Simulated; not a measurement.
**Single-point calculation of WSe$_{2}$**

System: WSe$_{2}$ (slab, 6 atoms in the cell).
Method: DFT, PBE, dispersion d3bj, plane waves, PAW, PAW set soft_1, no spin polarisation.

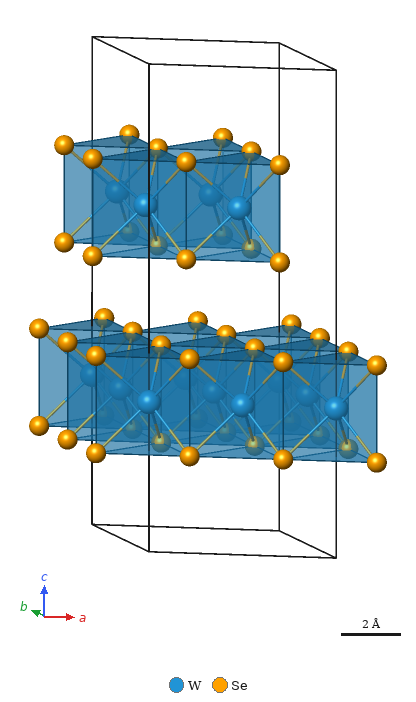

*The input geometry (polyhedral view of the 2 × 2 repeat of the cell, with the vacuum cut short, seen slightly off an axis; polyhedra are completed across the faces of the cell).*

**Input file**
```yaml
crystal:
  lattice:
    - [3.2857533156, 0.0, 0.0]
    - [-1.6428766578, 2.8455458419, 0.0]
    - [0.0, 0.0, 24.237418752]
  atoms:
    - { symbol: W, position: [0.0, 0.0, 0.2551573149] }
    - { symbol: Se, position: [0.3333333333, 0.6666666667, 0.3246512946] }
    - { symbol: Se, position: [0.3333333333, 0.6666666667, 0.1856633351] }
    - { symbol: W, position: [0.1666666667, 0.6666666667, 0.5245221941] }
    - { symbol: Se, position: [0.5, 1.3333333333, 0.5940161739] }
    - { symbol: Se, position: [0.5, 1.3333333333, 0.4550282144] }
basis:
  precision: f64
kpoints:
  mp_grid: { grid: [9, 9, 1] }
hamiltonian:
  xc: pbe
  pseudopotentials: { kind: paw, paw: { folder: soft_1 } }
  dispersion: d3bj
scf:
  occupations: { method: gaussian, width: 0.05 }
  eigensolver: { kind: davidson }
output:
  forces: true
  eigenvalues: true
efield:
  axis: 3
  dipole_correction: true
  ramp_width: 0.04
accuracy: medium
```

Launched with:
```bash
dft run input.yaml --threads 2 --pin off --max-ram 6144MiB --backend cpu --events-out ev --progress --plain --runs-dir out
```

**Log**
```
Engine: dft, aarch64-unknown-linux-gnu
Pseudopotentials: kind: paw
Pseudopotential: W, paw, valence charge 14, recommended cutoff 420 eV (normal), [file]
Pseudopotential: Se, paw, valence charge 16, recommended cutoff 420 eV (normal), [file]
Functional definition: PBE
  parameter kappa = 0.804
  parameter beta = 0.06672455060314922
  exchange = pbe_x(kappa = kappa, mu = beta*pi^2/3)
  correlation = pbe_c(beta = beta)
Crystal: 6 atoms, lattice volume = 226.614 Å³
Basis set: ecut = 420 eV, 4497 PW (Γ), exchange–correlation on 48×48×360 points (8 copies of the dense FFT grid, shifted against one another)
Bands: 56, of which v1, the nominal top of the filled ones, is band 46 counted from 1 (45 counted from 0)
Symmetry: 1 space group operations
Space group: P1 (ITA 1), of the structure as read, at distance tolerance 6.1e-5 Å
k-points: 41 of 81 (time reversal used)
Non-local potential: W, projectors of the file, l = 0: 3, l = 1: 2, l = 2: 2, l = 3: 1
Non-local potential: Se, projectors of the file, l = 0: 2, l = 1: 2, l = 2: 3, l = 3: 1
PAW form: soft (Blöchl's): semilocal exchange-correlation on the pseudo side does not see the compensation charge
PAW one-centre angular grid: W, 590 points (default); XC on 64 Gauss nodes
PAW one-centre angular grid: Se, 590 points (default); XC on 64 Gauss nodes
Initial density: superposition of atomic densities (neutral atoms: chi_scale 0, normalization atom)
Initial wavefunctions: pseudopotential atomic-orbital guess
Functional: x = pbe(κ = 0.804, μ = 0.2195149727645171), c = pbe(β = 0.06672455060314922)
iter 1 solved again at ethr=2.11e-3 eV; its pass at ethr=1.00e-1 eV (dr2=1.94e0 eV) is discarded
SCF iter   1: F=—  HF=-42654.415271 eV  |F-HF|=—  |Δ(HF+E_count)|=         —  Δρ=2.46e-2  dr2=2.02e0  ethr=2.11e-3  p=0.000 e·Å  D=1.17e-6 V/Å  ΔV_dip=-0.00 eV  dr2_dipole=2.47e-5  V_vac-E_F(+/−)=5.53/5.53 eV  ⟨swp⟩=6.2  Hψ=11678  notcnv=0
efield: sawtooth ramp at fractional position 0.8698 (placed from the atoms, in the widest stretch of the axis that holds none; the zero of the levels goes with the place), width 0.0400; the density the first Hamiltonian is built on has a dipole p = 0.000 e·Å; the dipole correction subtracts the counter field D = 1.17e-6 V/Å, which shifts the + side's vacuum level by -0.00 eV against the − side's; the planar-averaged density in the ramp window peaks in size at 1.5e-5 e/Å³
preconditioner: auto → Resta (q_TF=auto, 2.348 Å⁻¹)  ε∞=3.7  [insulator: Δε(μ)=1.418 eV  Ē_g=9.061 eV  σ=0.050 eV  W_gap=1.00  n_scr=60 (ndim 8)  ℏωp=14.8 eV  f_vac=0.459  D(μ)=0.00/eV (n_scr^D=0)  ε∞_Penn≈3.7  vacuum switching on, ρ_ref=6.0e-3 e/Å³]
SCF iter   2: F=—  HF=-42653.981304 eV  |F-HF|=—  |Δ(HF+E_count)|=   4.34e-1  Δρ=1.37e-2  dr2=5.26e-1  ethr=2.11e-3  p=0.001 e·Å  D=8.13e-4 V/Å  ΔV_dip=-0.02 eV  dr2_dipole=3.41e-7  V_vac-E_F(+/−)=4.95/4.97 eV  ⟨swp⟩=3.8  Hψ=5145  notcnv=0  defer=36
iter 3 solved again at ethr=2.51e-5 eV; its pass at ethr=5.72e-4 eV (dr2=2.31e-2 eV) is discarded
SCF iter   3: F=—  HF=-42653.862010 eV  |F-HF|=—  |Δ(HF+E_count)|=   1.19e-1  Δρ=2.37e-3  dr2=2.34e-2  ethr=2.51e-5  p=0.001 e·Å  D=6.40e-4 V/Å  ΔV_dip=-0.02 eV  dr2_dipole=7.58e-5  V_vac-E_F(+/−)=4.45/4.47 eV  ⟨swp⟩=2.5  Hψ=10090  notcnv=0  defer=38
SCF iter   4: F=—  HF=-42653.861500 eV  |F-HF|=—  |Δ(HF+E_count)|=   5.10e-4  Δρ=1.45e-3  dr2=1.83e-2  ethr=2.51e-5  p=0.003 e·Å  D=2.72e-3 V/Å  ΔV_dip=-0.07 eV  dr2_dipole=1.59e-4  V_vac-E_F(+/−)=4.24/4.31 eV  ⟨swp⟩=4.1  Hψ=5539  notcnv=0  defer=42
SCF iter   5: F=—  HF=-42653.860648 eV  |F-HF|=—  |Δ(HF+E_count)|=   8.52e-4  Δρ=5.11e-4  dr2=4.41e-3  ethr=1.99e-5  p=0.001 e·Å  D=7.02e-4 V/Å  ΔV_dip=-0.02 eV  dr2_dipole=7.77e-5  V_vac-E_F(+/−)=4.32/4.34 eV  ⟨swp⟩=3.9  Hψ=4957  notcnv=0  defer=9
SCF iter   6: F=—  HF=-42653.860455 eV  |F-HF|=—  |Δ(HF+E_count)|=   1.93e-4  Δρ=2.59e-4  dr2=5.64e-4  ethr=4.80e-6  p=0.002 e·Å  D=1.69e-3 V/Å  ΔV_dip=-0.04 eV  dr2_dipole=2.37e-6  V_vac-E_F(+/−)=4.26/4.31 eV  ⟨swp⟩=3.1  Hψ=4329  notcnv=0
SCF iter   7: F=—  HF=-42653.860453 eV  |F-HF|=—  |Δ(HF+E_count)|=   2.02e-6  Δρ=1.54e-4  dr2=8.08e-5  ethr=6.13e-7  p=0.002 e·Å  D=1.37e-3 V/Å  ΔV_dip=-0.03 eV  dr2_dipole=3.54e-6  V_vac-E_F(+/−)=4.26/4.29 eV  ⟨swp⟩=3.1  Hψ=4519  notcnv=0  defer=1
SCF iter   8: F=—  HF=-42653.860490 eV  |F-HF|=—  |Δ(HF+E_count)|=   3.75e-5  Δρ=4.46e-5  dr2=1.52e-5  ethr=8.79e-8  p=0.002 e·Å  D=1.77e-3 V/Å  ΔV_dip=-0.04 eV  dr2_dipole=5.18e-6  V_vac-E_F(+/−)=4.24/4.28 eV  ⟨swp⟩=4.0  Hψ=5541  notcnv=0
SCF iter   9: F=—  HF=-42653.860491 eV  |F-HF|=—  |Δ(HF+E_count)|=   9.35e-7  Δρ=2.56e-5  dr2=1.13e-5  ethr=1.65e-8  p=0.002 e·Å  D=1.32e-3 V/Å  ΔV_dip=-0.03 eV  dr2_dipole=5.70e-6  V_vac-E_F(+/−)=4.24/4.27 eV  ⟨swp⟩=3.7  Hψ=4715  notcnv=0  defer=1
SCF iter  10: F=—  HF=-42653.860490 eV  |F-HF|=—  |Δ(HF+E_count)|=   1.23e-6  Δρ=9.99e-6  dr2=6.85e-7  ethr=1.23e-8  p=0.002 e·Å  D=1.50e-3 V/Å  ΔV_dip=-0.04 eV  dr2_dipole=2.34e-7  V_vac-E_F(+/−)=4.24/4.27 eV  ⟨swp⟩=2.9  Hψ=4267  notcnv=0  defer=1
SCF iter  11: F=-42653.860490 eV  HF=-42653.860490 eV  |F-HF|=1.22e-8  |Δ(HF+E_count)|=   1.51e-7  Δρ=3.59e-6  dr2=4.39e-8  ethr=7.44e-10  p=0.002 e·Å  D=1.54e-3 V/Å  ΔV_dip=-0.04 eV  dr2_dipole=3.04e-9  V_vac-E_F(+/−)=4.24/4.27 eV  ⟨swp⟩=3.9  Hψ=4935  notcnv=0
SCF 1 converged in 11 iterations: F = -42653.860490 eV  dr2 = 4.39e-8
  Residual-converged pass: ⟨swp⟩=3.9  Hψ=6178  notcnv=0  max |occ|·‖R‖ = 6.6e-6 eV (tolerance 6.7e-6 eV)  dr2=4.24e-8  dr2_onsite=3.64e-8  max |Δocc| = 3.3e-97
  greatest PAW one-centre occupation: 1.000 electrons in one spin orbital (limit 2), on the Se atom at site 5 (counted from 0), in its partial waves of l = 2
```

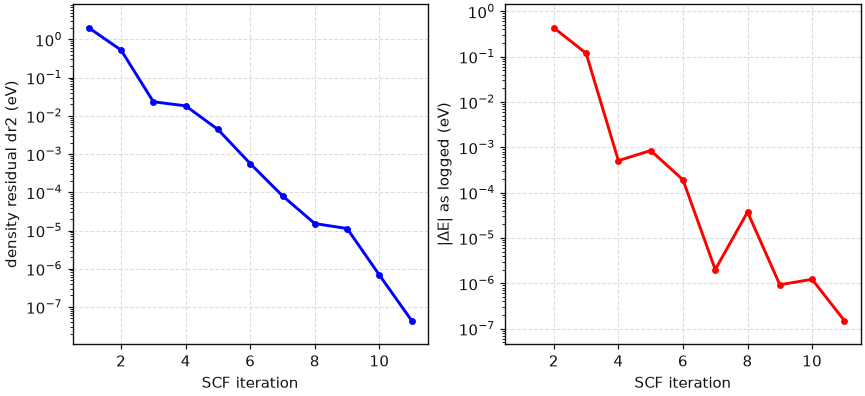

*Convergence of the self-consistent field: density residual dr2 and size of the energy change against the SCF iteration.*

The residual falls at every step.

```
SCF converged after 11 iterations
Free energy (F): -42653.860490 eV
Harris-Foulkes:  -42653.860490 eV  (|F-HF|=1.22e-8)
Internal energy: -42653.860490 eV  (E = F + TS)
E sigma→0 (E₀):  -42653.860490 eV
Fermi energy:    5.051137 eV
Dipole field:    D = 0.001603 V/Å  (p = 0.002007 e·Å, saw-weighted, corrected)
Work function:   Φ+ = 4.2362 eV   Φ− = 4.2750 eV
Levels:          The Fermi level and band energies are counted from a zero that moves with the ramp; work functions are not
--- Per-component energies (eV) ---
  E_band       = -2456.436589
  E_kinetic    = 1289.001679
  E_local      = -91056.463381  (includes V_loc(G=0)·N_el)
  E_nonlocal   = -1467.611731
  E_hartree    = 45340.307967
  E_xc         = -877.428032
  E_vxc        = -826.574482  (∫ρ·V_xc dr)
  E_paw        = -25675.024584  (= ΣΔE_a)
  E_vpaw       = -1075.393673  (= ΣTr[D̂ρ^β])
  E_aug_tail   = -0.001232  (compensation charges beyond the density's cutoff)
  E_efield     = 0.000002  (sawtooth field / dipole correction)
  E_vefield    = 0.000003  (∫n·V_field dr)
  E_ewald      = 29795.750797
  E_disp       = -2.391974  (pairwise vdW)
  E_smearing   = -0.000000  (= −TS)
  E_closure    = -0.000000  (closes the sum)
  Σ components = -42653.860490   (vs F -42653.860490, Δ=0.00e0)
--- Forces (eV/Å), atoms counted from 1 ---
  atom   1  W     -0.01231307     0.00740414     0.03681968
  atom   2  Se    -0.05067388     0.03271603    -0.03784067
  atom   3  Se    -0.00254500    -0.00094924     0.00487935
  atom   4  W      0.01466916    -0.00765993    -0.01872029
  atom   5  Se    -0.00399213    -0.00017798    -0.01061593
  atom   6  Se     0.05485851    -0.03133239     0.02542750
  max |Σ_I F_I| component: 5.04e-5 eV/Å
--- Band table (eV; the first three rows and the last of 41) ---
  k-point 0: bands = ["-69.7570", "-69.7221", "-43.3298", "-43.3292", "-43.3189", "-43.3189", "-43.3027", "-43.3017", "-43.2957", "-43.2951", "-43.2909", "-43.2863", "-43.2862", "-43.2812", "-43.2812", "-43.2728", "-43.2674", "-43.2671", "-43.2555", "-43.2486", "-43.2484", "-43.2351", "-34.0167", "-33.9813", "-33.8770", "-33.8758", "-33.8422", "-33.8416", "-10.6564", "-10.5227", "-9.4476", "-9.2431", "-2.3239", "-1.7694", "1.4045", "1.9221", "1.9235", "1.9582", "1.9595", "2.5544", "3.0457", "3.0517", "3.0864", "3.0913", "3.6445", "4.3271", "7.1435", "7.2008", "7.2408", "7.2586", "7.3374", "7.3553", "7.3951", "7.4477", "8.5891", "8.7892"]
  k-point 1: bands = ["-69.7558", "-69.7209", "-43.3297", "-43.3287", "-43.3189", "-43.3184", "-43.3028", "-43.3019", "-43.2954", "-43.2949", "-43.2906", "-43.2865", "-43.2863", "-43.2812", "-43.2806", "-43.2726", "-43.2676", "-43.2672", "-43.2553", "-43.2488", "-43.2485", "-43.2348", "-34.0110", "-33.9756", "-33.9042", "-33.8831", "-33.8701", "-33.8481", "-10.4712", "-10.3379", "-9.3478", "-9.1523", "-2.0884", "-1.5340", "1.1837", "1.3794", "1.4192", "1.9929", "2.1019", "2.1372", "2.7459", "2.7840", "2.9467", "3.1947", "3.6353", "4.1313", "6.6541", "6.8022", "6.8738", "6.9967", "7.1162", "7.1820", "7.5020", "7.5543", "8.9977", "9.1611"]
  k-point 2: bands = ["-69.7527", "-69.7178", "-43.3297", "-43.3274", "-43.3189", "-43.3171", "-43.3032", "-43.3022", "-43.2953", "-43.2937", "-43.2900", "-43.2870", "-43.2864", "-43.2812", "-43.2793", "-43.2719", "-43.2681", "-43.2673", "-43.2547", "-43.2492", "-43.2488", "-43.2342", "-33.9966", "-33.9745", "-33.9612", "-33.9404", "-33.8995", "-33.8645", "-9.9587", "-9.8289", "-9.0733", "-8.9044", "-1.4872", "-0.9549", "0.2251", "0.2833", "0.6052", "1.0135", "2.1334", "2.1745", "2.4486", "2.5595", "2.5957", "2.8800", "3.3522", "3.5008", "5.9913", "6.4083", "6.6948", "6.7655", "6.8622", "7.2223", "8.0373", "8.1166", "9.6633", "9.8190"]
  k-point 40: bands = ["-69.7475", "-69.7126", "-43.3294", "-43.3256", "-43.3186", "-43.3151", "-43.3037", "-43.3028", "-43.2951", "-43.2917", "-43.2889", "-43.2878", "-43.2869", "-43.2809", "-43.2774", "-43.2708", "-43.2686", "-43.2680", "-43.2536", "-43.2500", "-43.2492", "-43.2331", "-34.0791", "-34.0448", "-33.9720", "-33.9410", "-33.9365", "-33.9062", "-8.8713", "-8.7512", "-8.5052", "-8.3898", "-1.6246", "-1.5135", "-0.6875", "-0.5159", "-0.2104", "0.1865", "0.9960", "1.1536", "2.0613", "2.1341", "2.2028", "2.4936", "3.5325", "3.6164", "6.1718", "6.5204", "6.8906", "6.9459", "7.4825", "7.6811", "8.4214", "8.6433", "9.7029", "10.2682"]
```

**Summary**

| quantity | value |
| --- | --- |
| outcome | converged |
| electrons treated | 92 |
| free energy | −42653.8605 eV |
| Fermi energy | 5.051 eV |
| gap on the k-point mesh | 1.45 eV |
| largest force (length of the vector) | 0.071 eV/Å |
| hardware | 2 threads of Arm Neoverse N1, 98 GiB of memory available, shared host |
| wall time | 97 s (CPU time 3.1 min) |
| peak memory | 0.61 GiB |

**Remarks**

Settings chosen away from the usual ones: accuracy set to medium; scf.eigensolver.kind set to davidson; basis.precision set to f64; basis.ecutwfc removed. Spin–orbit coupling is left out, which matters for W.
